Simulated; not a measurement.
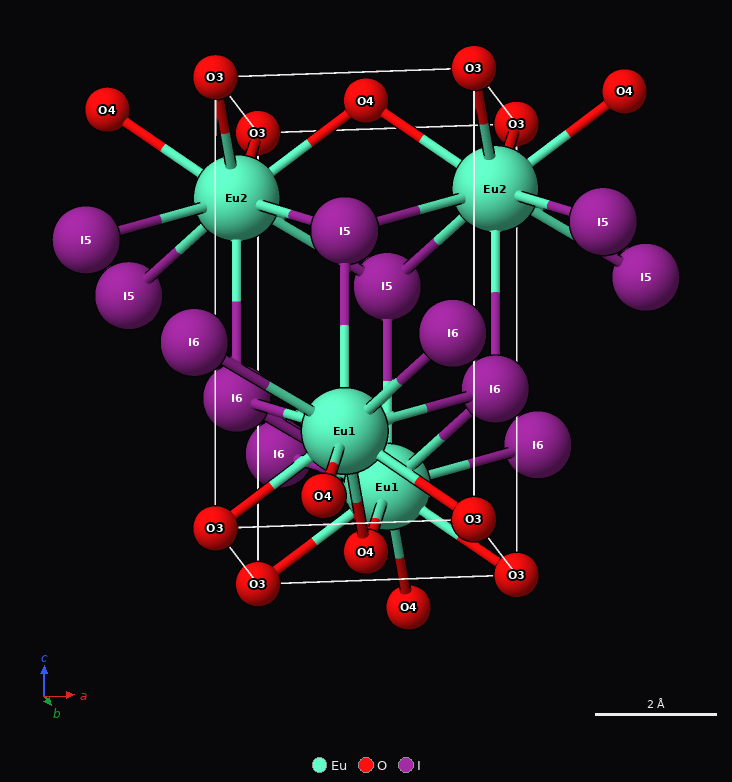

Figure 1. The structure as given in the input (ball-and-stick view of the cell of the calculation, seen at an oblique angle; bonded neighbours outside the cell are drawn too; atoms are numbered from 1 in the order of the input).

Single-point calculation, with input and output: EuIO (part 1 of 2)

System: EuIO (6 atoms in the cell).
Method: DFT PBEsol+U+J, scalar-relativistic, plane waves, PAW, U = 3 eV, J = 0.5 eV on Eu atom 1 f; U = 3 eV, J = 0.5 eV on Eu atom 2 f, spin-polarised.

The structure was built on a prototype by a generator; it need not be a known phase. It belongs to a series of runs on one base structure; here: antiferromagnetic start, free. Figures and captions count atoms from 1; the log counts them from 0 in places.

### Log
```
Eu: projections on atomic orbitals take those of the free atom [Kr 4d10] 4f7 5s2 5p6 5d0 6s2, of charge +0.00 (hamiltonian.pseudopotentials.projection_atoms); the dataset's partial waves leave at most 1.0e-3 of an orbital's norm unspanned inside its sphere
O: projections on atomic orbitals take those of the free atom [He] 2s2 2p4, of charge +0.00 (hamiltonian.pseudopotentials.projection_atoms); the dataset's partial waves leave at most 1.9e-8 of an orbital's norm unspanned inside its sphere
I: projections on atomic orbitals take those of the free atom [Kr] 4d10 5s2 5p5, of charge +0.00 (hamiltonian.pseudopotentials.projection_atoms); the dataset's partial waves leave at most 9.4e-6 of an orbital's norm unspanned inside its sphere
Engine: dft, aarch64-unknown-linux-gnu
Pseudopotentials: kind: paw
Pseudopotential: Eu, paw, valence charge 17, recommended cutoff 420 eV (normal), Eu.paw
Pseudopotential: O, paw, valence charge 6, recommended cutoff 420 eV (normal), O.paw
Pseudopotential: I, paw, valence charge 17, recommended cutoff 420 eV (normal), I.paw
Functional definition: PBEsol
  exchange = pbesol_x
  correlation = pbesol_c
Crystal: 6 atoms, lattice volume = 146.462 Å³
Basis set: ecut = 420 eV, 2905 PW (Γ), exchange–correlation on 60×60×108 points (8 copies of the dense FFT grid, shifted against one another)
Bands: 56, of which v1, the nominal top of the filled ones, is band 40 counted from 1 (39 counted from 0)
Symmetry: 8 space group operations
Space group: P4mm (ITA 99), of the structure as read, at distance tolerance 5.3e-5 Å
Magnetic group: BNS 129.413 (UNI 1073), of the structure as read, at distance tolerance 5.3e-5 Å
k-points: 12 of 48 (time reversal used)
Non-local potential: Eu, projectors of the file, l = 0: 3, l = 1: 2, l = 2: 2, l = 3: 3
Non-local potential: O, projectors of the file, l = 0: 2, l = 1: 2, l = 2: 1
Non-local potential: I, projectors of the file, l = 0: 2, l = 1: 2, l = 2: 2, l = 3: 2
PAW form: soft (Blöchl's): semilocal exchange-correlation on the pseudo side does not see the compensation charge
PAW frozen core: Eu, regenerated for the run's functional, and the local potential with it (the file was generated under x = pbe(κ = 0.804, μ = 0.2195149727645171), c = pbe(β = 0.06672455060314922))
PAW frozen core: O, regenerated for the run's functional, and the local potential with it (the file was generated under x = pbe(κ = 0.804, μ = 0.2195149727645171), c = pbe(β = 0.06672455060314922))
PAW frozen core: I, regenerated for the run's functional, and the local potential with it (the file was generated under x = pbe(κ = 0.804, μ = 0.2195149727645171), c = pbe(β = 0.06672455060314922))
PAW one-centre angular grid: Eu, 590 points (default); XC on 64 Gauss nodes
PAW one-centre angular grid: O, 110 points (default); XC on 64 Gauss nodes
PAW one-centre angular grid: I, 590 points (default); XC on 64 Gauss nodes
Initial density: superposition of atomic densities (chi_scale 0.1, normalization cell, long waves kept (reshape's long-wave potential 0.96 eV rms))
Starting moments: Σ|m| = 12 μB on 2 of 6 sites
Starting magnetic order: antiferromagnet; an inversion exchanges its spin sublattices: spin-degenerate at every k-point
Initial wavefunctions: pseudopotential atomic-orbital guess
Functional: x = pbesol(κ = 0.804, μ = 0.12345679012345678), c = pbesol(β = 0.046)
SCF iter   1: F=—  HF=-33316.473345 eV  |F-HF|=—  |Δ(HF+E_count)|=         —  Δρ=1.83e-1 (↑1.83e-1 ↓1.83e-1)  dr2=1.26e1  dr2_m=4.31e1  M=0.000 μB ∫|m|=12.475 μB  β_m=1.00  ethr=3.10e-3  ⟨swp⟩=6.5  Hψ=5591  notcnv=0  defer=35
preconditioner: auto → Resta (q_TF=auto, 2.467 Å⁻¹)  ε∞=5.1  [insulator: Δε(μ)=1.571 eV  Ē_g=11.380 eV  σ=0.050 eV  W_gap=1.00  n_scr=38 (ndim 8)  ℏωp=23.0 eV  f_vac=0.000  D(μ)=0.00/eV (n_scr^D=0)  ε∞_Penn≈5.1]
spin=Collinear: Resta preconditioning applied to the charge; magnetization (m = ρ↑ − ρ↓) channel mixes plain (no charge-response kernel on spin).
SCF iter   2: F=—  HF=-33303.644312 eV  |F-HF|=—  |Δ(HF+E_count)|=    1.28e1  Δρ=8.44e-2 (↑8.44e-2 ↓8.44e-2)  dr2=1.62e1  dr2_m=6.19e0  M=-0.000 μB ∫|m|=14.301 μB  β_m=1.00  ethr=3.10e-3  ⟨swp⟩=3.2  Hψ=3390  notcnv=0  defer=180
SCF iter   3: F=—  HF=-33308.023303 eV  |F-HF|=—  |Δ(HF+E_count)|=    4.38e0  Δρ=3.62e-2 (↑3.62e-2 ↓3.62e-2)  dr2=6.38e0  dr2_m=7.89e-1  M=0.000 μB ∫|m|=12.401 μB  β_m=0.30  ethr=3.10e-3  ⟨swp⟩=3.8  Hψ=2188  notcnv=0  defer=250
SCF iter   4: F=—  HF=-33313.726824 eV  |F-HF|=—  |Δ(HF+E_count)|=    5.70e0  Δρ=5.13e-2 (↑5.13e-2 ↓5.13e-2)  dr2=1.12e1  dr2_m=1.22e0  M=-0.000 μB ∫|m|=14.252 μB  β_m=1.00  ethr=3.10e-3  ⟨swp⟩=3.9  Hψ=2652  notcnv=0  defer=192
SCF iter   5: F=—  HF=-33316.899995 eV  |F-HF|=—  |Δ(HF+E_count)|=    3.17e0  Δρ=1.34e-2 (↑1.34e-2 ↓1.34e-2)  dr2=3.56e-1  dr2_m=1.88e-1  M=0.000 μB ∫|m|=12.991 μB  β_m=0.30  ethr=3.10e-3  ⟨swp⟩=3.7  Hψ=2674  notcnv=0  defer=222
SCF iter   6: F=—  HF=-33318.067260 eV  |F-HF|=—  |Δ(HF+E_count)|=    1.17e0  Δρ=1.84e-2 (↑1.79e-2 ↓1.84e-2)  dr2=1.58e0  dr2_m=1.39e-1  M=-0.004 μB ∫|m|=13.648 μB  β_m=1.00  ethr=4.45e-4  ⟨swp⟩=3.9  Hψ=2097  notcnv=0  defer=222
SCF iter   7: F=—  HF=-33318.675524 eV  |F-HF|=—  |Δ(HF+E_count)|=   6.08e-1  Δρ=8.58e-3 (↑8.58e-3 ↓5.71e-3)  dr2=2.76e-1  dr2_m=1.90e-2  M=0.028 μB ∫|m|=13.408 μB  β_m=0.30  ethr=4.45e-4  ⟨swp⟩=3.8  Hψ=2497  notcnv=0  defer=222
SCF iter   8: F=—  HF=-33318.890214 eV  |F-HF|=—  |Δ(HF+E_count)|=   2.15e-1  Δρ=8.74e-3 (↑3.30e-3 ↓8.74e-3)  dr2=2.03e-1  dr2_m=2.05e-2  M=-0.064 μB ∫|m|=13.357 μB  β_m=0.30  ethr=3.45e-4  ⟨swp⟩=3.5  Hψ=1341  notcnv=0  defer=222
SCF iter   9: F=—  HF=-33318.977750 eV  |F-HF|=—  |Δ(HF+E_count)|=   8.75e-2  Δρ=5.58e-3 (↑5.58e-3 ↓3.25e-3)  dr2=2.86e-2  dr2_m=2.22e-2  M=-0.012 μB ∫|m|=13.155 μB  β_m=0.30  ethr=2.53e-4  ⟨swp⟩=3.9  Hψ=1404  notcnv=0  defer=222
Mixer restart at iter 9: flushing history
SCF iter  10: F=—  HF=-33319.290360 eV  |F-HF|=—  |Δ(HF+E_count)|=         —  Δρ=2.59e-2 (↑2.35e-2 ↓2.59e-2)  dr2=2.58e0  dr2_m=3.22e-1  M=-0.010 μB ∫|m|=13.830 μB  β_m=1.00  ethr=3.58e-5  ⟨swp⟩=1.9  Hψ=1569  notcnv=0  defer=222
SCF iter  11: F=—  HF=-33320.047299 eV  |F-HF|=—  |Δ(HF+E_count)|=   7.57e-1  Δρ=4.32e-2 (↑4.09e-2 ↓4.32e-2)  dr2=7.12e0  dr2_m=9.41e-1  M=0.000 μB ∫|m|=12.431 μB  β_m=0.30  ethr=3.58e-5  ⟨swp⟩=6.0  Hψ=3890  notcnv=0  defer=213
SCF iter  12: F=—  HF=-33319.400773 eV  |F-HF|=—  |Δ(HF+E_count)|=   6.47e-1  Δρ=1.32e-2 (↑6.32e-3 ↓1.32e-2)  dr2=5.85e-1  dr2_m=2.85e-2  M=0.074 μB ∫|m|=13.038 μB  β_m=1.00  ethr=3.58e-5  ⟨swp⟩=4.4  Hψ=2881  notcnv=0  defer=220
SCF iter  13: F=—  HF=-33319.426921 eV  |F-HF|=—  |Δ(HF+E_count)|=   2.61e-2  Δρ=1.45e-2 (↑1.14e-2 ↓1.45e-2)  dr2=2.16e-1  dr2_m=1.88e-1  M=-0.013 μB ∫|m|=13.490 μB  β_m=1.00  ethr=3.58e-5  ⟨swp⟩=3.3  Hψ=2057  notcnv=0  defer=219
SCF iter  14: F=—  HF=-33319.528972 eV  |F-HF|=—  |Δ(HF+E_count)|=   1.02e-1  Δρ=2.16e-2 (↑9.83e-3 ↓2.16e-2)  dr2=1.12e0  dr2_m=1.64e-1  M=-0.072 μB ∫|m|=13.767 μB  β_m=1.00  ethr=3.58e-5  ⟨swp⟩=3.3  Hψ=2153  notcnv=0  defer=221
SCF iter  15: F=—  HF=-33319.758033 eV  |F-HF|=—  |Δ(HF+E_count)|=   2.29e-1  Δρ=3.25e-2 (↑3.01e-2 ↓3.25e-2)  dr2=4.20e0  dr2_m=5.09e-1  M=0.013 μB ∫|m|=14.185 μB  β_m=1.00  ethr=3.58e-5  ⟨swp⟩=2.5  Hψ=2205  notcnv=0  defer=224
SCF iter  16: F=—  HF=-33320.277164 eV  |F-HF|=—  |Δ(HF+E_count)|=   5.19e-1  Δρ=4.26e-2 (↑4.12e-2 ↓4.26e-2)  dr2=7.84e0  dr2_m=8.52e-1  M=0.081 μB ∫|m|=14.453 μB  β_m=1.00  ethr=3.58e-5  ⟨swp⟩=3.5  Hψ=2295  notcnv=0  defer=223
SCF iter  17: F=—  HF=-33320.382167 eV  |F-HF|=—  |Δ(HF+E_count)|=   1.05e-1  Δρ=4.22e-2 (↑4.18e-2 ↓4.22e-2)  dr2=7.97e0  dr2_m=8.38e-1  M=0.139 μB ∫|m|=14.519 μB  β_m=1.00  ethr=3.58e-5  ⟨swp⟩=3.1  Hψ=2414  notcnv=0  defer=225
SCF iter  18: F=—  HF=-33320.087281 eV  |F-HF|=—  |Δ(HF+E_count)|=   2.95e-1  Δρ=3.92e-2 (↑3.92e-2 ↓3.67e-2)  dr2=6.55e0  dr2_m=6.84e-1  M=0.239 μB ∫|m|=14.538 μB  β_m=1.00  ethr=3.58e-5  ⟨swp⟩=4.5  Hψ=2531  notcnv=0  defer=227
SCF iter  19: F=—  HF=-33320.040908 eV  |F-HF|=—  |Δ(HF+E_count)|=   4.64e-2  Δρ=3.80e-2 (↑3.80e-2 ↓3.72e-2)  dr2=6.39e0  dr2_m=6.74e-1  M=0.328 μB ∫|m|=14.583 μB  β_m=1.00  ethr=3.58e-5  ⟨swp⟩=2.7  Hψ=1863  notcnv=0  defer=229
SCF iter  20: F=—  HF=-33319.709939 eV  |F-HF|=—  |Δ(HF+E_count)|=   3.31e-1  Δρ=3.38e-2 (↑3.38e-2 ↓3.11e-2)  dr2=4.72e0  dr2_m=5.13e-1  M=0.530 μB ∫|m|=14.572 μB  β_m=1.00  ethr=3.58e-5  ⟨swp⟩=4.1  Hψ=2187  notcnv=0  defer=227
SCF iter  21: F=—  HF=-33319.979446 eV  |F-HF|=—  |Δ(HF+E_count)|=   2.70e-1  Δρ=3.74e-2 (↑3.74e-2 ↓3.71e-2)  dr2=6.16e0  dr2_m=6.76e-1  M=0.735 μB ∫|m|=14.742 μB  β_m=1.00  ethr=3.58e-5  ⟨swp⟩=2.9  Hψ=2474  notcnv=0  defer=232
SCF iter  22: F=—  HF=-33319.300159 eV  |F-HF|=—  |Δ(HF+E_count)|=   6.79e-1  Δρ=4.12e-2 (↑2.63e-2 ↓4.12e-2)  dr2=4.47e0  dr2_m=8.05e-1  M=1.808 μB ∫|m|=14.213 μB  β_m=0.30  ethr=3.58e-5  ⟨swp⟩=5.3  Hψ=3265  notcnv=0  defer=230
SCF iter  23: F=—  HF=-33319.884512 eV  |F-HF|=—  |Δ(HF+E_count)|=   5.84e-1  Δρ=3.92e-2 (↑3.33e-2 ↓3.92e-2)  dr2=5.21e0  dr2_m=7.86e-1  M=1.312 μB ∫|m|=15.241 μB  β_m=1.00  ethr=3.58e-5  ⟨swp⟩=4.1  Hψ=2809  notcnv=0  defer=229
SCF iter  24: F=—  HF=-33321.344576 eV  |F-HF|=—  |Δ(HF+E_count)|=    1.46e0  Δρ=1.43e-1 (↑1.38e-2 ↓1.43e-1)  dr2=3.88e1  dr2_m=6.59e0  M=2.000 μB ∫|m|=12.440 μB  β_m=0.30  ethr=3.58e-5  ⟨swp⟩=5.8  Hψ=4143  notcnv=0  defer=227
SCF iter  25: F=—  HF=-33321.160668 eV  |F-HF|=—  |Δ(HF+E_count)|=   1.84e-1  Δρ=7.28e-2 (↑4.65e-2 ↓7.28e-2)  dr2=1.77e1  dr2_m=1.49e0  M=0.695 μB ∫|m|=12.381 μB  β_m=0.30  ethr=3.58e-5  ⟨swp⟩=4.5  Hψ=2804  notcnv=0  defer=202
Mixer restart at iter 25: flushing history
spin-set hold released at iteration 25 (site moments' squared step at or under half its running peak, from the soft ceiling on): the magnetisation degrees of freedom join the quasi-Newton model from the next iteration; the mixer history was flushed
SCF iter  26: F=—  HF=-33321.379063 eV  |F-HF|=—  |Δ(HF+E_count)|=   2.18e-1  Δρ=7.92e-2 (↑3.71e-2 ↓7.92e-2)  dr2=1.31e1  dr2_m=2.49e0  M=0.987 μB ∫|m|=15.095 μB  β_m=0.23  ethr=3.58e-5  ⟨swp⟩=6.0  Hψ=4677  notcnv=0  defer=202
SCF iter  27: F=—  HF=-33319.816895 eV  |F-HF|=—  |Δ(HF+E_count)|=    1.56e0  Δρ=7.82e-2 (↑7.82e-2 ↓5.21e-2)  dr2=1.43e1  dr2_m=3.36e0  M=-0.986 μB ∫|m|=13.273 μB  β_m=0.20  ethr=3.58e-5  ⟨swp⟩=5.5  Hψ=3526  notcnv=0  defer=224
SCF iter  28: F=—  HF=-33319.611917 eV  |F-HF|=—  |Δ(HF+E_count)|=   2.05e-1  Δρ=4.36e-2 (↑4.23e-2 ↓4.36e-2)  dr2=4.89e0  dr2_m=1.58e0  M=-0.124 μB ∫|m|=13.872 μB  β_m=0.05  ethr=3.58e-5  ⟨swp⟩=3.9  Hψ=2360  notcnv=0  defer=221
SCF iter  29: F=—  HF=-33319.546232 eV  |F-HF|=—  |Δ(HF+E_count)|=   6.57e-2  Δρ=4.06e-2 (↑4.06e-2 ↓1.49e-2)  dr2=2.82e0  dr2_m=7.20e-1  M=0.098 μB ∫|m|=13.444 μB  β_m=0.16  ethr=3.58e-5  ⟨swp⟩=5.2  Hψ=2668  notcnv=0  defer=223
SCF iter  30: F=—  HF=-33319.610556 eV  |F-HF|=—  |Δ(HF+E_count)|=   6.43e-2  Δρ=2.06e-2 (↑1.39e-2 ↓2.06e-2)  dr2=6.65e-1  dr2_m=2.66e-1  M=0.839 μB ∫|m|=14.308 μB  β_m=0.11  ethr=3.58e-5  ⟨swp⟩=4.5  Hψ=2726  notcnv=0  defer=223
SCF iter  31: F=—  HF=-33319.935553 eV  |F-HF|=—  |Δ(HF+E_count)|=   3.25e-1  Δρ=6.49e-2 (↑3.07e-2 ↓6.49e-2)  dr2=1.11e1  dr2_m=1.42e0  M=1.721 μB ∫|m|=13.414 μB  β_m=0.60  ethr=3.58e-5  ⟨swp⟩=5.1  Hψ=2857  notcnv=0  defer=223  recentre
SCF iter  32: F=—  HF=-33319.627133 eV  |F-HF|=—  |Δ(HF+E_count)|=   3.08e-1  Δρ=1.81e-2 (↑1.81e-2 ↓1.46e-2)  dr2=1.10e0  dr2_m=1.53e-1  M=1.057 μB ∫|m|=14.521 μB  β_m=0.70  ethr=3.58e-5  ⟨swp⟩=4.2  Hψ=2527  notcnv=0  defer=224
SCF iter  33: F=—  HF=-33319.649612 eV  |F-HF|=—  |Δ(HF+E_count)|=   2.25e-2  Δρ=3.36e-2 (↑3.36e-2 ↓1.39e-2)  dr2=2.30e0  dr2_m=4.57e-1  M=1.670 μB ∫|m|=14.813 μB  β_m=0.49  ethr=3.58e-5  ⟨swp⟩=3.2  Hψ=2274  notcnv=0  defer=222  recentre
SCF iter  34: F=—  HF=-33319.663440 eV  |F-HF|=—  |Δ(HF+E_count)|=   1.38e-2  Δρ=3.21e-2 (↑3.21e-2 ↓3.14e-2)  dr2=3.83e0  dr2_m=6.72e-1  M=1.836 μB ∫|m|=14.381 μB  β_m=0.36  ethr=3.58e-5  ⟨swp⟩=4.2  Hψ=2325  notcnv=0  defer=220
SCF iter  35: F=—  HF=-33319.595487 eV  |F-HF|=—  |Δ(HF+E_count)|=   6.80e-2  Δρ=2.54e-2 (↑2.54e-2 ↓1.10e-2)  dr2=1.37e0  dr2_m=2.59e-1  M=1.662 μB ∫|m|=14.867 μB  β_m=0.57  ethr=3.58e-5  ⟨swp⟩=3.8  Hψ=2545  notcnv=0  defer=224
SCF iter  36: F=—  HF=-33319.629494 eV  |F-HF|=—  |Δ(HF+E_count)|=   3.40e-2  Δρ=2.55e-2 (↑2.55e-2 ↓2.18e-2)  dr2=2.02e0  dr2_m=3.89e-1  M=0.260 μB ∫|m|=14.083 μB  β_m=0.47  ethr=3.58e-5  ⟨swp⟩=4.1  Hψ=2214  notcnv=0  defer=225
SCF iter  37: F=—  HF=-33319.606416 eV  |F-HF|=—  |Δ(HF+E_count)|=   2.31e-2  Δρ=1.54e-2 (↑9.92e-3 ↓1.54e-2)  dr2=6.12e-1  dr2_m=1.16e-1  M=0.565 μB ∫|m|=14.252 μB  β_m=0.74  ethr=3.58e-5  ⟨swp⟩=3.6  Hψ=2408  notcnv=0  defer=222
SCF iter  38: F=—  HF=-33319.597170 eV  |F-HF|=—  |Δ(HF+E_count)|=   9.25e-3  Δρ=8.63e-3 (↑3.62e-3 ↓8.63e-3)  dr2=1.65e-1  dr2_m=2.90e-2  M=0.693 μB ∫|m|=14.239 μB  β_m=0.87  ethr=3.58e-5  ⟨swp⟩=3.5  Hψ=1885  notcnv=0  defer=221
SCF iter  39: F=—  HF=-33319.597468 eV  |F-HF|=—  |Δ(HF+E_count)|=   2.98e-4  Δρ=8.12e-3 (↑2.13e-3 ↓8.12e-3)  dr2=1.31e-1  dr2_m=2.21e-2  M=0.774 μB ∫|m|=13.971 μB  β_m=0.79  ethr=3.58e-5  ⟨swp⟩=2.6  Hψ=1583  notcnv=0  defer=220
SCF iter  40: F=—  HF=-33319.595590 eV  |F-HF|=—  |Δ(HF+E_count)|=   1.88e-3  Δρ=6.51e-3 (↑2.44e-3 ↓6.51e-3)  dr2=9.06e-2  dr2_m=1.60e-2  M=0.879 μB ∫|m|=14.070 μB  β_m=0.90  ethr=3.58e-5  ⟨swp⟩=2.2  Hψ=1344  notcnv=0  defer=219
SCF iter  41: F=—  HF=-33319.594504 eV  |F-HF|=—  |Δ(HF+E_count)|=   1.09e-3  Δρ=3.79e-3 (↑9.93e-4 ↓3.79e-3)  dr2=3.01e-2  dr2_m=4.87e-3  M=0.814 μB ∫|m|=14.061 μB  β_m=0.57  ethr=3.58e-5  ⟨swp⟩=1.9  Hψ=1217  notcnv=0  defer=220
SCF iter  42: F=—  HF=-33319.593723 eV  |F-HF|=—  |Δ(HF+E_count)|=   7.81e-4  Δρ=5.74e-4 (↑5.74e-4 ↓5.15e-4)  dr2=8.80e-4  dr2_m=2.17e-4  M=0.763 μB ∫|m|=14.089 μB  β_m=0.45  ethr=3.58e-5  ⟨swp⟩=1.7  Hψ=1186  notcnv=0  defer=219
SCF iter  43: F=—  HF=-33319.593712 eV  |F-HF|=—  |Δ(HF+E_count)|=   1.11e-5  Δρ=3.65e-4 (↑2.90e-4 ↓3.65e-4)  dr2=3.97e-4  dr2_m=7.79e-5  M=0.779 μB ∫|m|=14.101 μB  β_m=0.73  ethr=1.10e-6  ⟨swp⟩=1.5  Hψ=1140  notcnv=0  defer=219
SCF iter  44: F=—  HF=-33319.593716 eV  |F-HF|=—  |Δ(HF+E_count)|=   4.31e-6  Δρ=3.81e-4 (↑4.15e-5 ↓3.81e-4)  dr2=2.51e-4  dr2_m=5.13e-5  M=0.769 μB ∫|m|=14.091 μB  β_m=0.56  ethr=4.96e-7  ⟨swp⟩=1.0  Hψ=1124  notcnv=0  defer=219
SCF iter  45: F=—  HF=-33319.593708 eV  |F-HF|=—  |Δ(HF+E_count)|=   7.49e-6  Δρ=6.56e-5 (↑5.81e-5 ↓6.56e-5)  dr2=1.37e-5  dr2_m=2.63e-6  M=0.763 μB ∫|m|=14.093 μB  β_m=0.52  ethr=3.14e-7  ⟨swp⟩=1.0  Hψ=1124  notcnv=0  defer=219
SCF iter  46: F=—  HF=-33319.593711 eV  |F-HF|=—  |Δ(HF+E_count)|=   2.54e-6  Δρ=3.49e-5 (↑3.49e-5 ↓2.81e-5)  dr2=3.50e-6  dr2_m=7.39e-7  M=0.763 μB ∫|m|=14.093 μB  β_m=0.76  ethr=1.71e-8  ⟨swp⟩=1.4  Hψ=1351  notcnv=0  defer=219
SCF iter  47: F=—  HF=-33319.593711 eV  |F-HF|=—  |Δ(HF+E_count)|=   1.13e-7  Δρ=3.70e-5 (↑3.20e-5 ↓3.70e-5)  dr2=4.44e-6  dr2_m=8.14e-7  M=0.762 μB ∫|m|=14.092 μB  β_m=0.88  ethr=4.38e-9  ⟨swp⟩=1.2  Hψ=1132  notcnv=0  defer=219
SCF iter  48: F=—  HF=-33319.593711 eV  |F-HF|=—  |Δ(HF+E_count)|=   6.29e-8  Δρ=1.84e-5 (↑1.84e-5 ↓8.67e-6)  dr2=7.82e-7  dr2_m=1.37e-7  M=0.764 μB ∫|m|=14.092 μB  β_m=0.62  ethr=4.38e-9  ⟨swp⟩=1.0  Hψ=1124  notcnv=0  defer=219
iter 49 met the thresholds in force, and the SCF goes on: an eigenvalue changes by 0.59 meV, over its tolerance of 0.50 meV (output.eigenvalues, Limitations)
SCF iter  49: F=-33319.593711 eV  HF=-33319.593711 eV  |F-HF|=1.58e-8  |Δ(HF+E_count)|=   1.41e-8  Δρ=2.30e-6 (↑2.30e-6 ↓1.66e-6)  dr2=1.72e-8  dr2_m=2.25e-9  M=0.763 μB ∫|m|=14.092 μB  β_m=0.81  ethr=1.25e-10  ⟨swp⟩=20.5  Hψ=11898  notcnv=0
iter 50 met the thresholds in force, and the SCF goes on: an eigenvalue changes by 0.57 meV, over its tolerance of 0.50 meV (output.eigenvalues, Limitations)
SCF iter  50: F=-33319.593711 eV  HF=-33319.593711 eV  |F-HF|=1.09e-8  |Δ(HF+E_count)|=  5.09e-11  Δρ=2.41e-6 (↑7.34e-7 ↓2.41e-6)  dr2=1.18e-8  dr2_m=2.03e-9  M=0.763 μB ∫|m|=14.092 μB  β_m=1.00  ethr=2.15e-11  ⟨swp⟩=7.6  Hψ=7095  notcnv=0
Mixer restart at iter 50: flushing history
SCF iter  51: F=-33319.593703 eV  HF=-33319.593711 eV  |F-HF|=8.16e-6  |Δ(HF+E_count)|=   2.83e-7  Δρ=6.58e-5 (↑1.11e-5 ↓6.58e-5)  dr2=8.75e-6  dr2_m=1.37e-6  M=0.763 μB ∫|m|=14.093 μB  β_m=1.00  ethr=1.48e-11  ⟨swp⟩=2.6  Hψ=1933  notcnv=0  κ⁻¹=1.0e0(r=1)
SCF iter  52: F=-33319.593710 eV  HF=-33319.593711 eV  |F-HF|=5.31e-7  |Δ(HF+E_count)|=   2.73e-7  Δρ=1.52e-5 (↑1.52e-5 ↓7.96e-6)  dr2=5.66e-7  dr2_m=9.81e-8  M=0.764 μB ∫|m|=14.092 μB  β_m=1.00  ethr=1.48e-11  ⟨swp⟩=2.6  Hψ=1891  notcnv=0  κ⁻¹=1.5e-2(r=2)
SCF iter  53: F=-33319.593711 eV  HF=-33319.593711 eV  |F-HF|=1.00e-9  |Δ(HF+E_count)|=   1.11e-8  Δρ=6.09e-7 (↑3.65e-7 ↓6.09e-7)  dr2=1.14e-9  dr2_m=1.37e-10  M=0.763 μB ∫|m|=14.092 μB  ethr=1.48e-11  ⟨swp⟩=7.8  Hψ=7305  notcnv=0
SCF 1 converged in 53 iterations: F = -33319.593711 eV  dr2 = 1.14e-9
  greatest PAW one-centre occupation: 1.000 electrons in one spin orbital (limit 2), on the Eu atom at site 1 (counted from 0), in its partial waves of l = 0
```

Timing: the run behind this (6 atoms in its input) needed 33 s (wall time) on 4 threads of Arm Neoverse V1, with a peak memory of 0.63 GiB. Command: `dft run input.yaml --threads 4 --pin off --max-ram 6144MiB --backend cpu --events-out ev --progress --plain --runs-dir out`. The host was shared, and the program was a development build.
